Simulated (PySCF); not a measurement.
**BSiH$_{3}$: geometry relaxation**

System: BSiH$_{3}$.
Method: RKS PBE0-D4/def2-TZVP, density fitting (PySCF 2.14.0).

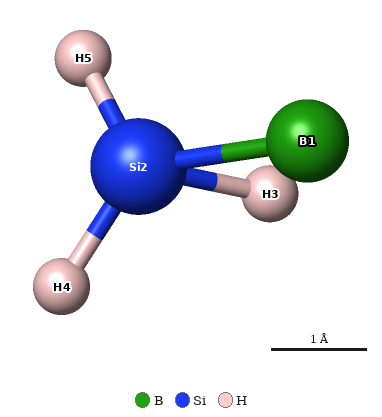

Figure 1. The structure as given in the input (ball-and-stick view, seen at a tilt; atoms are numbered from 1 in the order of the input). Bond lengths as drawn: B–Si 2.05 Å and H–Si 1.51 to 1.59 Å.

Input file
```python
import json, numpy as np
from pyscf import gto, scf, dft, mp, cc
EV, BOHR = 27.211386245988, 0.529177210903
mol = gto.M(atom="""
B 0.761665 -1.057386 0.427854
Si -0.400430 0.491701 -0.249341
H 0.441860 -0.388766 -1.271179
H -1.819545 0.458549 -0.768238
H 0.207820 1.867101 -0.400867
""", basis="def2-tzvp", charge=0, spin=0, max_memory=4335, verbose=0)
def mean_field(mol, dm=None):
    mf = dft.RKS(mol, xc="pbe0").density_fit()
    mf.conv_tol = 1e-9; mf.grids.level = 4
    mf.kernel(dm0=dm)
    if not mf.converged: mf = mf.newton().run(mf.mo_coeff, mf.mo_occ)
    assert mf.converged
    return mf
def d4(mol):
    from pyscf.dispersion.dftd4 import DFTD4Dispersion
    real = gto.M(atom=[(mol.atom_pure_symbol(i), mol.atom_coord(i)) for i in range(5)], unit='B', charge=mol.charge, spin=None, basis='def2-svp', verbose=0)
    r = DFTD4Dispersion(real, xc="pbe0", atm=True).get_dispersion(grad=True); return r["energy"], r["gradient"]
def energy_and_gradient(mol, dm=None):
    mf = mean_field(mol, dm); e, g = d4(mol)
    return mf, (mf.e_tot + e) * EV, (mf.nuc_grad_method().kernel()[:5] + g) * EV / BOHR
out = {}
# rational-function steps on a BFGS-updated Hessian; the first Hessian (eV/A^2) comes from GFN2-xTB
H = np.load("h0.npy"); x = mol.atom_coords(unit="A").ravel(); dm = old = None; trust = 0.2; steps = []
for it in range(90):
    mol.set_geom_(x.reshape(-1, 3), unit="A"); mf, e, g = energy_and_gradient(mol, dm); g = g.ravel(); dm = mf.make_rdm1()
    print(f"relax step {it + 1}: E = {e:.6f} eV, largest force component {abs(g).max():.4f} eV/A", flush=True); steps.append([e, x.reshape(-1, 3).tolist(), (-g).reshape(-1, 3).tolist()])
    if abs(g).max() < 0.008: out['converged'] = True; break
    if old is not None:
        s, z = x - old[0], g - old[1]
        if s @ z > 1e-8: H = H + np.outer(z, z) / (s @ z) - np.outer(H @ s, H @ s) / (s @ H @ s)
        trust = max(0.03, trust / 2) if e > old[2] + 1e-4 else min(0.35, trust * 1.3)
    w, V = np.linalg.eigh(H); w = np.maximum(abs(w), 0.08); f = V.T @ g; M = np.diag(np.append(w, 0.0)); M[-1, :-1] = M[:-1, -1] = f
    dx = V @ (-f / (w - np.linalg.eigvalsh(M)[0])); big = np.linalg.norm(dx.reshape(-1, 3), axis=1).max(); dx *= min(1, trust / big)
    old = (x, g, e); x = x + dx
out.update(energy=e, forces=steps[-1][2], positions=steps[-1][1], steps=steps)
out['s2'] = mf.spin_square()[0]; out['nelec'] = mol.nelec
print(f"Total energy {out['energy']:.6f} eV, <S^2> {out['s2']:.4f}")
json.dump(out, open("out.json", "w"), default=float)
```

Launch command:
```bash
OMP_NUM_THREADS=2 python run.py
```

The program's output
```
relax step 1: E = -8593.633726 eV, largest force component 0.3600 eV/A
relax step 2: E = -8593.650244 eV, largest force component 0.3168 eV/A
relax step 3: E = -8593.666661 eV, largest force component 0.1740 eV/A
relax step 4: E = -8593.768411 eV, largest force component 0.8864 eV/A
relax step 5: E = -8593.756224 eV, largest force component 1.3312 eV/A
relax step 6: E = -8593.877714 eV, largest force component 0.6573 eV/A
relax step 7: E = -8593.881976 eV, largest force component 0.8366 eV/A
relax step 8: E = -8593.918533 eV, largest force component 0.3258 eV/A
relax step 9: E = -8593.920407 eV, largest force component 0.2137 eV/A
relax step 10: E = -8593.916375 eV, largest force component 0.3406 eV/A
relax step 11: E = -8593.916294 eV, largest force component 0.4208 eV/A
relax step 12: E = -8593.922382 eV, largest force component 0.1296 eV/A
relax step 13: E = -8593.924122 eV, largest force component 0.0279 eV/A
relax step 14: E = -8593.924206 eV, largest force component 0.0107 eV/A
relax step 15: E = -8593.924213 eV, largest force component 0.0023 eV/A
```

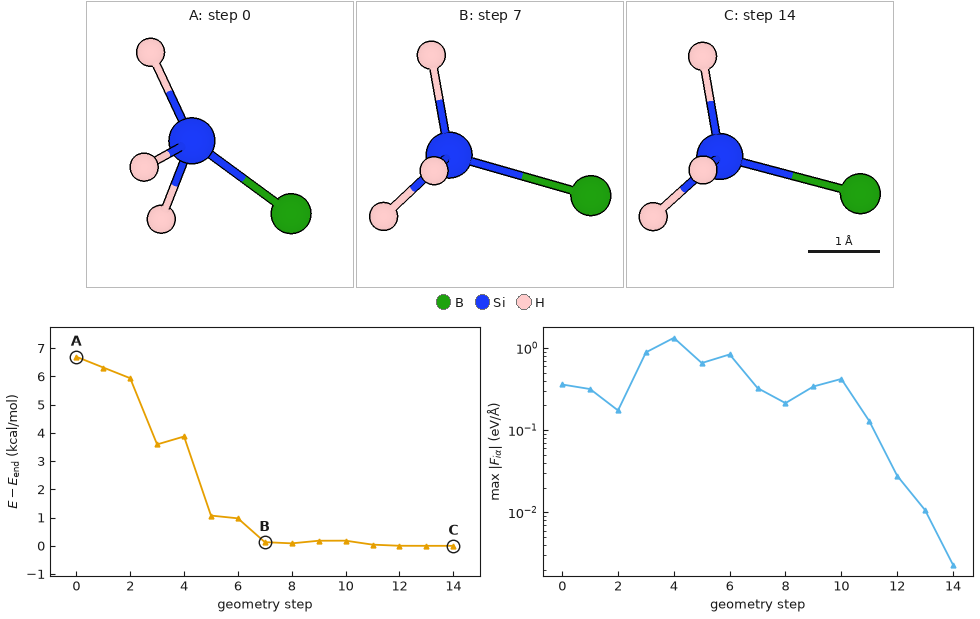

Figure 2. Frames of the relaxation (ball-and-stick view, seen at a tilt) above the curves, on which the letters mark them (the first geometry is step 0 here and step 1 in the log).

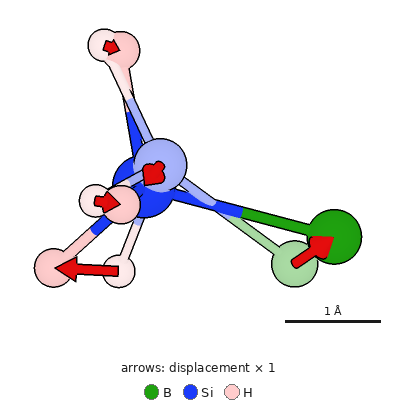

Figure 3. Start (faint) and end (solid) with the displacements as red arrows, at true length (ball-and-stick view, seen at a tilt). The two geometries are laid on each other by the best rigid fit. After 14 geometry steps the energy has fallen by 6.70 kcal/mol. Largest force component: 0.36 eV/Å at the start, 0.0023 eV/Å at the end. The atom that moves furthest after the best rigid fit is H3 (0.69 Å). By element the largest moves are H 0.69 Å, B 0.60 Å, Si 0.38 Å. Among the contacts that change: Si2–H3 1.590 → 1.491 Å, B1–Si2 2.052 → 2.128 Å, Si2–H4 1.511 → 1.491 Å. Among the angles that change: B1–Si2–H3 59.6° → 109.9°, B1–Si2–H4 129.0° → 109.9°, B1–Si2–H5 119.5° → 110.0°. (Atoms are counted from 1 in the order of the input.)

```
Total energy -8593.924213 eV, <S^2> 0.0000
```

Trajectory as extended XYZ (Å, eV, eV/Å), 15 frames, from step=1 to step=15
```
5
Properties=species:S:1:pos:R:3:forces:R:3 step=1 energy=-8593.63373
B     0.7617   -1.0574    0.4279   -0.1106   0.1034  -0.0095
Si   -0.4004    0.4917   -0.2493    0.0822   0.0719  -0.3600
H     0.4419   -0.3888   -1.2712   -0.1306   0.1421   0.1418
H    -1.8195    0.4585   -0.7682    0.3088  -0.0111   0.1607
H     0.2078    1.8671   -0.4009   -0.1501  -0.3061   0.0671
5
Properties=species:S:1:pos:R:3:forces:R:3 step=2 energy=-8593.65024
B     0.7441   -1.0562    0.4518   -0.0471   0.0063   0.1251
Si   -0.3823    0.4864   -0.2790   -0.0536   0.0695   0.1147
H     0.4203   -0.3541   -1.2811    0.1336  -0.1141  -0.3168
H    -1.7911    0.4486   -0.7528   -0.0634  -0.0334   0.0369
H     0.1992    1.8481   -0.4003    0.0304   0.0719   0.0399
5
Properties=species:S:1:pos:R:3:forces:R:3 step=3 energy=-8593.66666
B     0.7365   -1.0640    0.4583    0.0084  -0.0666   0.1710
Si   -0.3678    0.4824   -0.2918    0.0640  -0.0756  -0.0431
H     0.4179   -0.3314   -1.3408    0.0032   0.0258  -0.1740
H    -1.7880    0.4371   -0.7130   -0.1327  -0.0288   0.0121
H     0.1907    1.8512   -0.3752    0.0571   0.1454   0.0339
5
Properties=species:S:1:pos:R:3:forces:R:3 step=4 energy=-8593.76841
B     0.6204   -1.0815    0.6873   -0.0334   0.0628   0.1539
Si   -0.2710    0.4635   -0.4207    0.4842  -0.8864  -0.7570
H     0.4237   -0.2385   -1.6657   -0.5816   0.6805   0.6930
H    -1.7514    0.3634   -0.5640    0.0475   0.0098  -0.0579
H     0.1669    1.8707   -0.3006    0.0833   0.1332  -0.0318
5
Properties=species:S:1:pos:R:3:forces:R:3 step=5 energy=-8593.75622
B     0.4704   -1.0237    0.9982   -0.2669   0.6391  -0.5142
Si   -0.2311    0.4473   -0.5416    1.1695  -1.3312   0.0616
H     0.4992   -0.2067   -1.7844   -0.6791   0.7625   0.8207
H    -1.6960    0.2878   -0.6369   -0.2172   0.0634  -0.1913
H     0.1452    1.8739   -0.2992   -0.0064  -0.1339  -0.1768
5
Properties=species:S:1:pos:R:3:forces:R:3 step=6 energy=-8593.87771
B     0.5409   -0.9438    0.9171    0.1083  -0.1405   0.2277
Si   -0.2260    0.3719   -0.5221    0.6573   0.1913  -0.6353
H     0.4476   -0.0904   -1.8369   -0.4923   0.3042   0.6361
H    -1.6958    0.2298   -0.5644   -0.2300  -0.0444  -0.1527
H     0.1182    1.8178   -0.2606   -0.0432  -0.3106  -0.0758
5
Properties=species:S:1:pos:R:3:forces:R:3 step=7 energy=-8593.88198
B     0.5320   -0.8504    0.9987    0.1001  -0.1196   0.2518
Si   -0.2120    0.3926   -0.5158   -0.4548  -0.5991   0.0867
H     0.3526   -0.2017   -1.7348    0.1058  -0.1932  -0.4262
H    -1.7025    0.2719   -0.5535    0.0731   0.0756  -0.0237
H     0.2151    1.7724   -0.4614    0.1757   0.8366   0.1114
5
Properties=species:S:1:pos:R:3:forces:R:3 step=8 energy=-8593.91853
B     0.5392   -0.7972    1.1052   -0.0546   0.1258  -0.1505
Si   -0.1934    0.3622   -0.5527   -0.0626  -0.2478   0.3258
H     0.3586   -0.1910   -1.8118    0.0836  -0.0129  -0.1532
H    -1.6781    0.2146   -0.5860   -0.0002   0.0364  -0.0061
H     0.1574    1.7986   -0.4214    0.0337   0.0984  -0.0163
5
Properties=species:S:1:pos:R:3:forces:R:3 step=9 energy=-8593.92041
B     0.5201   -0.8565    1.0442    0.0405  -0.0453   0.0910
Si   -0.1979    0.3570   -0.5335    0.1174   0.0223  -0.2137
H     0.3458   -0.1795   -1.8262   -0.0274   0.0990   0.1307
H    -1.6780    0.2745   -0.5857   -0.1557  -0.0124   0.0115
H     0.1953    1.7886   -0.3664    0.0252  -0.0633  -0.0196
5
Properties=species:S:1:pos:R:3:forces:R:3 step=10 energy=-8593.91638
B     0.5809   -0.7921    1.0760    0.0163   0.0153  -0.0066
Si   -0.1983    0.3431   -0.5469   -0.2101  -0.0582  -0.1457
H     0.3560   -0.1591   -1.8523   -0.1464   0.0289   0.1846
H    -1.7045    0.2069   -0.5209    0.3406   0.0136  -0.0757
H     0.1508    1.7877   -0.4261   -0.0006   0.0002   0.0433
5
Properties=species:S:1:pos:R:3:forces:R:3 step=11 energy=-8593.91629
B     0.5703   -0.7602    1.1113   -0.0722   0.0815  -0.1171
Si   -0.2287    0.3343   -0.5535    0.2204   0.1608   0.4208
H     0.4176   -0.1476   -1.7877    0.0729  -0.1455  -0.2842
H    -1.7002    0.1799   -0.6433   -0.1384  -0.0046  -0.0404
H     0.1251    1.7820   -0.3993   -0.0828  -0.0924   0.0209
5
Properties=species:S:1:pos:R:3:forces:R:3 step=12 energy=-8593.92238
B     0.5166   -0.8328    1.0702    0.0117  -0.0163   0.0274
Si   -0.1980    0.3514   -0.5424    0.0347  -0.0671  -0.0507
H     0.3492   -0.1709   -1.8288    0.0494   0.0422   0.0132
H    -1.6786    0.2640   -0.6132   -0.1296   0.0041   0.0321
H     0.1945    1.7754   -0.3575    0.0338   0.0372  -0.0223
5
Properties=species:S:1:pos:R:3:forces:R:3 step=13 energy=-8593.92412
B     0.5434   -0.8111    1.0749    0.0058  -0.0059   0.0139
Si   -0.2064    0.3433   -0.5457    0.0094   0.0195  -0.0279
H     0.3718   -0.1569   -1.8282   -0.0198   0.0066   0.0187
H    -1.6933    0.2343   -0.6017    0.0074  -0.0034  -0.0077
H     0.1683    1.7777   -0.3738   -0.0029  -0.0167   0.0028
5
Properties=species:S:1:pos:R:3:forces:R:3 step=14 energy=-8593.92421
B     0.5407   -0.8071    1.0810   -0.0021   0.0047  -0.0068
Si   -0.2053    0.3430   -0.5481    0.0006  -0.0107   0.0105
H     0.3687   -0.1575   -1.8302    0.0012  -0.0016  -0.0036
H    -1.6917    0.2337   -0.6058   -0.0012   0.0009  -0.0014
H     0.1700    1.7756   -0.3745    0.0013   0.0067   0.0010
5
Properties=species:S:1:pos:R:3:forces:R:3 step=15 energy=-8593.92421
B     0.5407   -0.8079    1.0788    0.0004   0.0000   0.0003
Si   -0.2058    0.3428   -0.5482    0.0004   0.0012   0.0023
H     0.3686   -0.1576   -1.8304    0.0007   0.0003  -0.0017
H    -1.6921    0.2343   -0.6070   -0.0012   0.0005  -0.0005
H     0.1701    1.7758   -0.3736   -0.0003  -0.0020  -0.0007
```

Key numbers

| quantity | value |
| --- | --- |
| outcome | converged |
| total energy | −8593.9242 eV |
| largest force (length of the vector) at the end | 0.003 eV/Å |
| hardware | 2 threads of Intel Xeon, 31 GiB of memory available, shared host |
| wall time | 38 s (CPU time 71 s) |
| peak memory | 0.84 GiB |
